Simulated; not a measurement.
**What other settings do to the phonons of MoSeS monolayer, Janus**

Which inputs matter for the phonons of MoSeS monolayer, Janus, and which break the run?

Main program and level: unnamed code; DFT PBEsol, scalar-relativistic, plane waves, PAW; PAW set soft_1.

### Step 1. The structure

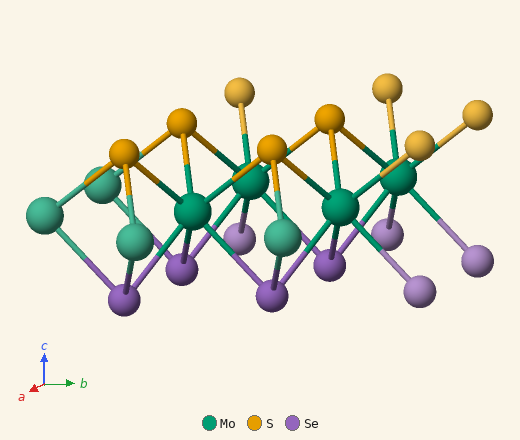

The starting structure, seen slightly off an axis (molybdenum teal, sulfur orange, selenium purple). 2×2×1 cells are drawn. Some periodic images of atoms are drawn too.

The cell holds 3 atoms: 1 Mo, 1 S and 1 Se. Cell: a = 3.203 Å, b = 3.203 Å, c = 30.400 Å, α = 90.0°, β = 90.0°, γ = 120.0°. It derives from MoSeS. Vacuum lies along c.

### Step 2. Linear response at the zone centre

The cell comes from relaxations at this level that are not shown. The zone centre comes first: it holds the modes that light can see, as far as symmetry allows. The response to a homogeneous field gives the Born charges and the dielectric tensor, and its change with displacement the Raman tensors.

File input.yaml:

```yaml
crystal:
  lattice:
    - [3.2031080927, 0.0, 0.0]
    - [-1.6015540463, 2.7739729793, 0.0]
    - [0.0, 0.0, 30.4]
  atoms:
    - { symbol: Mo, position: [0.3333333333, 0.6666666667, 0.3297455868] }
    - { symbol: S, position: [0.6666666667, 0.3333333333, 0.3798939077] }
    - { symbol: Se, position: [0.6666666667, 0.3333333333, 0.2739131371] }
  periodic: [true, true, false]
kpoints:
  mp_grid: { grid: [12, 12, 1] }
hamiltonian:
  xc: pbesol
  pseudopotentials: { kind: paw, paw: { folder: soft_1 }, xc_functional: pbe }
scf:
  occupations: { method: fixed }
output:
  eigenvalues: true
phonons:
  method: dfpt
  dielectric: true
  raman: true
```

The run is started by

```sh
$ dft run input.yaml --threads 8 --pin off --max-ram 16384MiB --backend cpu --events-out ev --progress --plain --runs-dir out
```

Numbers of over 12 decimals in the logs are rounded to 6 here.

The program printed:

```text
Warning: phonons.dielectric: true without phonons.rigid_motions: the static dielectric tensor ε⁰ will be withheld (ε∞, Z* and the rows of modes are given); for a crystal or a slab, whose only rigid motions are the translations, set phonons.rigid_motions: translations
Engine: dft, aarch64-unknown-linux-gnu
Pseudopotentials: kind: paw
Pseudopotential: Mo, paw, valence charge 14, recommended cutoff 420 eV (normal), soft_1/Mo.paw
Pseudopotential: S, paw, valence charge 6, recommended cutoff 420 eV (normal), soft_1/S.paw
Pseudopotential: Se, paw, valence charge 16, recommended cutoff 420 eV (normal), soft_1/Se.paw
Functional definition: PBEsol
  exchange = pbesol_x
  correlation = pbesol_c
Crystal: 3 atoms, lattice volume = 270.114 Å³
Basis set: ecut = 420 eV, 5333 PW (Γ), exchange–correlation on 48×48×432 points (8 copies of the dense FFT grid, shifted against one another)
Bands: 22, of which v1, the nominal top of the filled ones, is band 18 counted from 1 (17 counted from 0)
Symmetry: 6 space group operations
k-points: 43 of 144 (irreducible under 2 space group operations, time reversal used)
Non-local potential: Mo, projectors of the file, l = 0: 3, l = 1: 2, l = 2: 2, l = 3: 1
Non-local potential: S, projectors of the file, l = 0: 2, l = 1: 2, l = 2: 1
Non-local potential: Se, projectors of the file, l = 0: 2, l = 1: 2, l = 2: 3, l = 3: 1
PAW form: soft (Blöchl's): semilocal exchange-correlation on the pseudo side does not see the compensation charge
PAW frozen core: Mo, regenerated for the run's functional, and the local potential with it (the file was generated under x = pbe(κ = 0.804, μ = 0.219515), c = pbe(β = 0.066725))
PAW frozen core: S, regenerated for the run's functional, and the local potential with it (the file was generated under x = pbe(κ = 0.804, μ = 0.219515), c = pbe(β = 0.066725))
PAW frozen core: Se, regenerated for the run's functional, and the local potential with it (the file was generated under x = pbe(κ = 0.804, μ = 0.219515), c = pbe(β = 0.066725))
PAW one-centre angular grid: Mo, 590 points (default); XC on 64 Gauss nodes
PAW one-centre angular grid: S, 110 points (default); XC on 64 Gauss nodes
PAW one-centre angular grid: Se, 590 points (default); XC on 64 Gauss nodes
Initial density: superposition of atomic densities (neutral atoms: chi_scale 0, normalization atom)
Initial wavefunctions: pseudopotential atomic-orbital guess
Functional: x = pbesol(κ = 0.804, μ = 0.123457), c = pbesol(β = 0.046)
SCF iter   1: F=—  HF=-11210.337870 eV  |F-HF|=—  |Δ(HF+E_count)|=         —  Δρ=3.56e-2  dr2=5.09e0  ethr=3.10e-3  ⟨swp⟩=7.3  Hψ=5463  notcnv=0  defer=69
preconditioner: auto → Resta (q_TF=auto, 1.950 Å⁻¹)  ε∞=2.2  [insulator: Δε(μ)=1.737 eV  Ē_g=8.741 eV  n_scr=18 (ndim 8)  ℏωp=9.6 eV  f_vac=0.763  ε∞_Penn≈2.2  vacuum switching on, ρ_ref=5.5e-3 e/Å³]
SCF iter   2: F=—  HF=-11209.819354 eV  |F-HF|=—  |Δ(HF+E_count)|=   5.19e-1  Δρ=2.52e-2  dr2=5.55e0  ethr=3.10e-3  ⟨swp⟩=4.7  Hψ=2980  notcnv=0  defer=74
SCF iter   3: F=—  HF=-11209.149262 eV  |F-HF|=—  |Δ(HF+E_count)|=   6.70e-1  Δρ=1.05e-2  dr2=2.97e-1  ethr=3.10e-3  ⟨swp⟩=5.0  Hψ=2412  notcnv=0  defer=81
SCF iter   4: F=—  HF=-11209.085433 eV  |F-HF|=—  |Δ(HF+E_count)|=   6.38e-2  Δρ=2.66e-3  dr2=1.30e-2  ethr=8.25e-4  ⟨swp⟩=3.2  Hψ=1882  notcnv=0  defer=80
SCF iter   5: F=—  HF=-11209.085049 eV  |F-HF|=—  |Δ(HF+E_count)|=   3.84e-4  Δρ=5.86e-4  dr2=3.33e-3  ethr=3.60e-5  ⟨swp⟩=3.3  Hψ=2109  notcnv=0  defer=86
SCF iter   6: F=—  HF=-11209.085414 eV  |F-HF|=—  |Δ(HF+E_count)|=   3.65e-4  Δρ=4.40e-4  dr2=5.88e-3  ethr=9.24e-6  ⟨swp⟩=4.6  Hψ=1857  notcnv=0  defer=86
SCF iter   7: F=—  HF=-11209.084984 eV  |F-HF|=—  |Δ(HF+E_count)|=   4.31e-4  Δρ=1.22e-4  dr2=1.12e-4  ethr=9.24e-6  ⟨swp⟩=3.0  Hψ=1341  notcnv=0  defer=86
SCF iter   8: F=—  HF=-11209.085004 eV  |F-HF|=—  |Δ(HF+E_count)|=   2.04e-5  Δρ=4.24e-5  dr2=4.44e-6  ethr=3.10e-7  ⟨swp⟩=3.5  Hψ=1797  notcnv=0  defer=86
SCF iter   9: F=—  HF=-11209.085008 eV  |F-HF|=—  |Δ(HF+E_count)|=   3.44e-6  Δρ=7.18e-6  dr2=1.99e-7  ethr=1.23e-8  ⟨swp⟩=3.6  Hψ=2074  notcnv=0  defer=85
SCF iter  10: F=—  HF=-11209.085000 eV  |F-HF|=—  |Δ(HF+E_count)|=   7.72e-6  Δρ=2.37e-6  dr2=1.43e-8  ethr=5.52e-10  ⟨swp⟩=3.9  Hψ=2258  notcnv=0  defer=82
[...]
SCF iter  12: F=—  HF=-11209.085000 eV  |F-HF|=—  |Δ(HF+E_count)|=   4.00e-9  Δρ=5.62e-7  dr2=2.40e-9  ethr=8.30e-12  ⟨swp⟩=3.2  Hψ=1988  notcnv=0  defer=82
SCF iter  13: F=-11209.085000 eV  HF=-11209.085000 eV  |F-HF|=8.59e-10  |Δ(HF+E_count)|=  8.40e-10  Δρ=1.23e-7  dr2=4.87e-11  ethr=1.00e-12  ⟨swp⟩=19.5  Hψ=10559  notcnv=0
SCF 1 converged in 13 iterations: F = -11209.085000 eV  dr2 = 4.87e-11
  greatest PAW one-centre occupation: 1.000 electrons in one spin orbital (limit 2), on the Se atom at site 2 (counted from 0), in its partial waves of l = 2
DFPT response loops at Γ: preconditioner auto → none (the input reference at scf.mixing.eps_inf says where Resta's filter doesn't serve); β = 0.50; Broyden in place of MSR1
── the response to a field inside a basis, on 18×18×2 k-points: an SCF that follows is theirs, and a resumed run solves both again ──
Bands: 19, of which v1, the nominal top of the filled ones, is band 18 counted from 1 (17 counted from 0)
k-points: 171
Initial density: handed on by an earlier stage of this run
Initial wavefunctions: pseudopotential atomic-orbital guess (no wavefunctions were taken with the density)
Eigensolver: Dense (171 Hₖ)
SCF iter   1: F=—  HF=-11209.076834 eV  |F-HF|=—  |Δ(HF+E_count)|=         —  Δρ=8.24e-5  dr2=3.92e-6  ethr=1.00e-1
preconditioner: auto → Resta (q_TF=auto, 1.950 Å⁻¹)  ε∞=2.8  [insulator: Δε(μ)=1.730 eV  Ē_g=7.087 eV  n_scr=18 (ndim 8)  ℏωp=9.6 eV  f_vac=0.769  ε∞_Penn≈2.8  vacuum switching on, ρ_ref=3.6e-3 e/Å³]
SCF iter   2: F=—  HF=-11209.076836 eV  |F-HF|=—  |Δ(HF+E_count)|=   1.95e-6  Δρ=4.29e-5  dr2=1.15e-6  ethr=1.09e-8
SCF iter   3: F=—  HF=-11209.076837 eV  |F-HF|=—  |Δ(HF+E_count)|=   9.52e-7  Δρ=7.65e-6  dr2=1.25e-6  ethr=3.19e-9
SCF iter   4: F=—  HF=-11209.076836 eV  |F-HF|=—  |Δ(HF+E_count)|=   1.08e-7  Δρ=2.95e-6  dr2=1.17e-7  ethr=3.19e-9
SCF iter   5: F=—  HF=-11209.076836 eV  |F-HF|=—  |Δ(HF+E_count)|=   2.04e-9  Δρ=1.28e-6  dr2=6.85e-9  ethr=3.26e-10
SCF iter   6: F=—  HF=-11209.076836 eV  |F-HF|=—  |Δ(HF+E_count)|=   1.27e-9  Δρ=6.35e-7  dr2=2.36e-9  ethr=1.90e-11
SCF iter   7: F=—  HF=-11209.076836 eV  |F-HF|=—  |Δ(HF+E_count)|=  3.29e-10  Δρ=2.38e-7  dr2=3.10e-10  ethr=6.56e-12
SCF iter   8: F=-11209.076836 eV  HF=-11209.076836 eV  |F-HF|=4.91e-11  |Δ(HF+E_count)|=  9.82e-11  Δρ=5.43e-8  dr2=1.76e-11  ethr=1.00e-12
SCF 1 converged in 8 iterations: F = -11209.076836 eV  dr2 = 1.76e-11
DFPT response loops at Γ: mixed as the last ones told, above
DFPT response loops at Γ: mixed as the last ones told, above
SCF converged after 13 iterations
Free energy (F): -11209.085000 eV
Harris-Foulkes:  -11209.085000 eV  (|F-HF|=8.59e-10)
Internal energy: -11209.085000 eV  (E = F + TS)
E sigma→0 (E₀):  -11209.085000 eV
Fermi energy:    -5.682106 eV
--- Per-component energies (eV) ---
  E_band       = -1098.601497
  E_kinetic    = 640.079317
  E_local      = -84400.905398  (includes V_loc(G=0)·N_el)
  E_nonlocal   = -167.956021
  E_hartree    = 41791.345611
  E_xc         = -348.509540
  E_vxc        = -393.043798  (∫ρ·V_xc dr)
  E_paw        = -5832.741138  (= ΣΔE_a)
  E_vpaw       = -359.466238  (= ΣTr[D̂ρ^β])
  E_aug_tail   = -0.000322  (compensation charges beyond the density's cutoff)
  E_ewald      = 37108.322790
  E_core_change = 1.279701  (= ΣΔE_core)
  E_smearing   = -0.000000  (= −TS)
  E_closure    = -0.000000  (closes the sum)
  Σ components = -11209.085000   (vs F -11209.085000, Δ=0.00e0)
--- Band table (eV; the first three rows and the last of 43) ---
  k-point 0: bands = [... 14 lower, -7.6710, -6.8370, -6.8370, -5.7537, -2.7259, -2.7259, -2.3634, -2.3634]
  k-point 1: bands = [... 14 lower, -7.8790, -6.9794, -6.7582, -5.7783, -2.9218, -2.7844, -2.6290, -2.4370]
  k-point 2: bands = [... 14 lower, -7.9093, -7.2193, -6.8087, -5.9646, -3.4825, -3.0086, -2.8858, -2.1378]
  k-point 42: bands = [... 14 lower, -8.9255, -8.5902, -7.3184, -6.1172, -3.6222, -2.9376, -2.6459, -1.1525]
--- Phonons (Γ-DFPT): 6 representative perturbations + reference, on 43 of 144 k-points (Σ response iterations 28) ---
  k mesh reduced under 2 symmetry operations, with k and −k counted as one. Each operation leaves every solved perturbation unchanged. A smaller set is not considered because the run solves the response to a homogeneous field
  ASR residual: 8.067e-5 → 0.000e0 eV/Å²; symmetrization residual: 9.157e-6 eV/Å²
  ASR residual per site (eV/Å²): 8.07e-5 6.71e-5 7.49e-5
  Γ frequencies (cm⁻¹): 0.00 0.00 0.00 207.01 207.01 291.04 354.79 354.79 442.09
  ε∞ (high-frequency dielectric tensor):
        4.045355     0.000000     0.000000
       -0.000000     4.045355    -0.000000
        0.000000    -0.000000     1.175618
  α∞ (the layer's polarisability for a field applied outside it; Å, Gaussian; ε∞ is over the cell's 30.400 Å):
        7.367186     0.000000     0.000000
       -0.000000     7.367186    -0.000000
        0.000000    -0.000000     0.424846
  ε⁰ (static dielectric tensor): not given — the deck does not say what the cell's rigid motions are, and on a molecule in a box or a wire the rigid rotations would enter the sum over the modes at Γ. For a crystal or a slab, whose only rigid motions are the translations, set phonons.rigid_motions: translations.
  Born effective charges Z* (e; rows j = field, columns β = displacement):
    site 0:
        -1.52374   -0.00000    0.00000
        -0.00000   -1.52374   -0.00000
         0.00000   -0.00000   -0.08910
    site 1:
         0.50169    0.00000   -0.00000
         0.00000    0.50169    0.00000
        -0.00000    0.00000    0.03918
    site 2:
         1.02205    0.00000    0.00000
         0.00000    1.02205   -0.00000
         0.00000   -0.00000    0.04992
  Z* charge neutrality: 1.520e-3 e pre-enforcement
  solved inside a basis spanned on kpoints, on 18×18×2 k-points transformed towards the longest dipole: ε∞ is read to err by 1.6e-2, Z* by 1.7e-2 e (field_mesh: kpoints solves on kpoints); Z* is corrected for what the basis lacks
  Raman tensors (in the event stream and the table raman_tensors.tsv): an entry may err by 2.2e-1 Å², one of the second-order susceptibility by 5.8e-2 pm/V (basis, points and sum rule); their sum over the sites missed zero by 5.201e-4 Å² ahead of its enforcement
  optical modes at Γ without the LO–TO term, one row a degenerate level:
      ω (cm⁻¹)  modes    IR ((D/Å)²/amu)  static Raman (Å⁴/amu)  depolarisation
        207.01      2             0.4715                 2.5045           0.750
        291.04      1             0.0007               245.0717           0.113
        354.79      2             1.6176               212.1976           0.750
        442.09      1             0.0031                36.6028           0.145
```

Run time: 7.1 min. Hardware: 8 threads of Arm Neoverse V1, shared host; peak memory 4.4 GiB.

The column dr2 measures how far the density is from self-consistency, as an energy; F and HF (Harris–Foulkes) agree once it is small.

Numbers from this step:

* gap on the k-mesh: 1.701 eV
* sum-rule residual before enforcement: 8.07e-5 eV/Å²
* miss of the charge sum rule: 0.001520 e
* estimated error of the dielectric tensor: 0.01583
* estimated error of the Born charges: 0.01728 e
* point group: 3m
* area per atom: 2.962 Å²
* highest optical mode at the zone centre (no LO-TO term): 442.1 cm⁻¹
* lowest optical zone-centre mode: 207.0 cm⁻¹
* largest Born charge (third of the trace): -1.046 e

Without the LO-TO term. Patterns of degenerate modes are one choice out of their space. The modes at Γ (shares of kinetic energy by element, %):

| mode | frequency (cm⁻¹) | symmetry | Mo % | S % | Se % |
| --- | --- | --- | --- | --- | --- |
| 1 | 0.0 | acoustic | 46 | 15 | 38 |
| 2 | 0.0 | acoustic | 46 | 15 | 38 |
| 3 | 0.0 | acoustic | 46 | 15 | 38 |
| 4 | 207.0 | E | 15 | 27 | 58 |
| 5 | 207.0 | E | 15 | 27 | 58 |
| 6 | 291.0 | A1 | 20 | 20 | 60 |
| 7 | 354.8 | E | 39 | 57 | 4 |
| 8 | 354.8 | E | 39 | 57 | 4 |
| 9 | 442.1 | A1 | 34 | 65 | 2 |

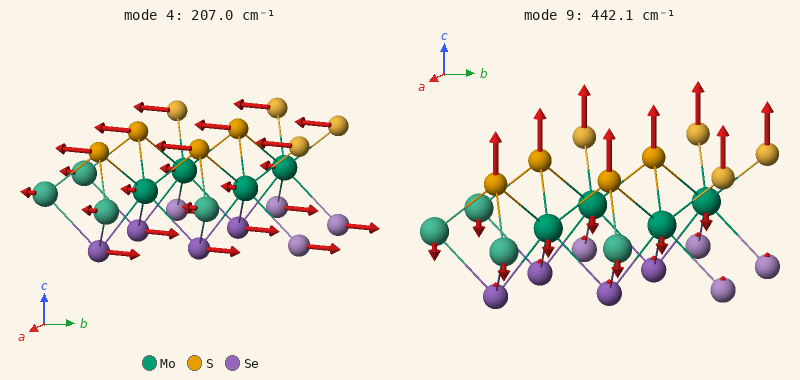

Displacement patterns of modes 4 and 9 at Γ; arrows are exaggerated. 2×2×1 cells are drawn. Some periodic images of atoms are drawn too.

Before it was imposed, the acoustic sum rule was missed by 8.1e-5 eV/Å² and the charge sum rule by 0.0015 e. Small misses are needed for a sound result but don't prove that mesh and cutoff are converged. The lowest optical mode is real, 207 cm⁻¹.

### Step 3. Response at finite wavevector

Stability and thermal properties need the whole zone. Linear response on a 6×6×1 q mesh gives force constants as far as a supercell of that size would, and the tensors from the zone-centre run are typed in so that the long-range dipole term is interpolated apart.

input.yaml, the sections that differ from step 2:

```yaml
phonons:
  method: dfpt
  qmesh: [6, 6, 1]
  temperatures: { t_max: 1000, t_step: 50 }
  qpath:
    path:
      - [0.0, 0.0, 0.0]
      - [0.5, 0.0, 0.0]
      - [0.33333333, 0.33333333, 0.0]
      - [0.0, 0.0, 0.0]
    npoints: 10
  isolated: true
  non_analytic_term:
    high_frequency_dielectric_tensor: [[4.0454, 0.0, 0.0], [0.0, 4.0454, 0.0], [0.0, 0.0, 1.1756]]
    born_effective_charges:
      - { species: Mo, tensor: [[-1.5237, 0.0, 0.0], [0.0, -1.5237, 0.0], [0.0, 0.0, -0.0891]] }
      - { species: S, tensor: [[0.5017, 0.0, 0.0], [0.0, 0.5017, 0.0], [0.0, 0.0, 0.0392]] }
      - { species: Se, tensor: [[1.0221, 0.0, 0.0], [0.0, 1.0221, 0.0], [0.0, 0.0, 0.0499]] }
    source: "zone-centre run at this cell"
# crystal, kpoints, hamiltonian, scf, output: as in step 2
```

The program printed:

```text
Warning: phonons: the dynamical matrix that this run interpolates holds no multipole term above the dipole-dipole one, and a site of this crystal is no centre of inversion, so its interpolated transverse optical and acoustic branches and sound speeds can stay off near Gamma, and the density of states and the thermodynamics with them. What a run solves at a wave vector of phonons.qpoints, Gamma apart, where the deck admits one, is free of this, and under fd what a larger phonons.supercell samples
[...]
Crystal: 3 atoms, lattice volume = 270.114 Å³
Basis set: ecut = 420 eV, 5333 PW (Γ), exchange–correlation on 48×48×432 points (8 copies of the dense FFT grid, shifted against one another)
Bands: 22, of which v1, the nominal top of the filled ones, is band 18 counted from 1 (17 counted from 0)
Symmetry: 6 space group operations
k-points: 19 of 144 (time reversal used)
[...]
SCF iter   1: F=—  HF=-11210.338979 eV  |F-HF|=—  |Δ(HF+E_count)|=         —  Δρ=3.56e-2  dr2=5.10e0  ethr=3.10e-3  ⟨swp⟩=7.5  Hψ=2454  notcnv=0  defer=30
[...]
SCF iter  16: F=-11209.085000 eV  HF=-11209.085000 eV  |F-HF|=5.09e-11  |Δ(HF+E_count)|=  5.64e-11  Δρ=1.56e-8  dr2=7.16e-13  ethr=1.00e-12  ⟨swp⟩=17.6  Hψ=3702  notcnv=0
SCF 1 converged in 16 iterations: F = -11209.085000 eV  dr2 = 7.16e-13
[...]
NSCF: frozen V_eff on 19 k-points
[...]
DFPT response loops at q = (0, 0, 0) (fractional): preconditioner auto → none (the input reference at scf.mixing.eps_inf says where Resta's filter doesn't serve); β = 0.50; Broyden in place of MSR1
[...]
SCF converged after 16 iterations
Free energy (F): -11209.085000 eV
[...]
Internal energy: -11209.085000 eV  (E = F + TS)
E sigma→0 (E₀):  -11209.085000 eV
Fermi energy:    -5.682096 eV
[...]
--- Band table (eV; the first three rows and the last of 19) ---
  k-point 0: bands = [... 14 lower, -7.6710, -6.8370, -6.8370, -5.7536, -2.7259, -2.7259, -2.3634, -2.3634]
  k-point 1: bands = [... 14 lower, -7.8790, -6.9794, -6.7582, -5.7783, -2.9217, -2.7844, -2.6290, -2.4370]
  k-point 2: bands = [... 14 lower, -7.9093, -7.2193, -6.8087, -5.9645, -3.4825, -3.0086, -2.8858, -2.1378]
  k-point 18: bands = [... 14 lower, -9.1592, -8.6497, -7.8154, -5.6821, -3.9806, -2.8377, -2.1956, -0.8111]
--- Phonons (Γ-DFPT): 6 representative perturbations + reference (Σ response iterations 31) ---
  ASR residual: 2.198e-5 → 0.000e0 eV/Å²; symmetrization residual: 8.107e-6 eV/Å²
  ASR residual per site (eV/Å²): 1.87e-5 3.73e-6 2.20e-5
  Γ frequencies (cm⁻¹): 0.00 0.00 0.00 207.01 207.01 291.04 354.79 354.79 442.09
--- Phonons (arbitrary-q DFPT): 7 irreducible q on the 6×6×1 mesh ---
  q = [0.0000, 0.0000, 0.0000] (star 1, of the zone-centre solve; hermiticity 5.57e-7, symmetrization 2.99e-11): -0.00 0.00 0.00 207.01 207.01 291.04 354.79 354.79 442.09
  q = [0.0000, 0.1667, 0.0000] (star 6, 9 solved perturbations on 78 of 144 k-point pairs; hermiticity 8.64e-7, symmetrization 5.64e-10): 39.71 68.11 108.00 213.84 228.46 282.36 353.18 359.12 423.36
[...]
q = [0.1667, 0.1667, 0.0000] (star 6, 6 solved perturbations in 666 linear systems a pass and spin channel, the states on 144 of 144 k-point pairs; hermiticity 5.23e-7, symmetrization 2.36e-10): 89.24 116.54 152.29 227.67 244.06 273.20 350.23 359.55 397.34
[...]
sum rule: each row above includes the acoustic sum rule's correction from the zone centre's row sums; it moved no ω² by more than (0.28 cm⁻¹)²
  mesh force constants: q→R imaginary residual 8.04e-19; ASR residual 2.198e-5 → 0.000e0 eV/Å²; symmetrization residual 1.421e-14 eV/Å²
  interpolated dispersion: 31 rows × 9 modes
  density of states and harmonic sums: on the 24×24×1 q-mesh, interpolated from the force constants of a 6×6×1 supercell (with the dipole–dipole term of supplied tensors)
  largest difference from the sums on the solved wave vectors: F 2.70e-2 eV, S 3.38e-5 and C_V 6.73e-6 eV/K
  zero-point energy: 0.137940 eV/cell   skipped modes (ω ≤ 0): 3   left out of the sums: 5.79e-4 of the cell's modes: C_V's classical limit lies that fraction below 3 k_B per atom; for a crystal, a wire or a layer, F and S can be off by more, and a phonons.interpolated_qmesh denser along its periods is the remedy for the sampling
```

Run time: 7.1 min. Hardware: 8 threads; peak memory 2.4 GiB; 55 min of CPU time.

Numbers from this step:

```
sum-rule residual before enforcement                       : 2.20e-5 eV/Å²
lowest frequency on the path                               : 0 cm⁻¹
highest frequency on the path or at a solved wavevector    : 442.1 cm⁻¹
mean frequency                                             : 247.3 cm⁻¹
lowest mode on the q mesh (acoustic modes at Γ apart)      : 39.71 cm⁻¹
zero-point energy per atom                                 : 45.98 meV
heat capacity at 300 K                                     : 21.88 J/(mol atoms K)
vibrational entropy at 300 K                               : 25.35 J/(mol atoms K)
edges of the widest gap between branches, on path and mesh : 291, 342.2 cm⁻¹
```

Frequencies (cm⁻¹) solved at each irreducible wavevector; negative means imaginary. Frequencies by wavevector, by row:

```
q in reciprocal lattice units  star  mode 1  mode 2  mode 3  mode 4  mode 5  mode 6  mode 7  mode 8  mode 9
                        0 0 0     1       0       0       0     207     207     291   354.8   354.8   442.1
                   0 0.1667 0     6    39.7    68.1     108   213.8   228.5   282.4   353.2   359.1   423.4
                   0 0.3333 0     6   109.6   111.8     172   226.3   246.5     277   346.3   358.1   391.8
                     0 -0.5 0     3   124.6   146.8   183.2   232.3   246.4   281.2   342.2   354.1   381.7
              0.1667 0.1667 0     6    89.2   116.5   152.3   227.7   244.1   273.2   350.2   359.6   397.3
              0.1667 0.3333 0    12   135.4   146.5   171.5   237.8   251.5   273.2   349.2   355.5   374.6
              0.3333 0.3333 0     2   148.7   149.9     178   238.7   256.4   273.5   354.3   357.1   358.7
```

Symmetry leaves 7 wavevectors to solve. The lowest mode among them, the acoustic zeros apart, lies at q = (0, 0.167, 0) and is real, 39.7 cm⁻¹.

(Continued in part 2 of 2.)

[Logs are printed without paths, hosts, clocks, repeated set-up lines and the standing remarks that a program may print on its own settings, such as how far it seeks lower states.]

[Hosts, paths, dates, database ids (printed as entryN), source tags and the programs' standing remarks are cut or masked in the printed files.]
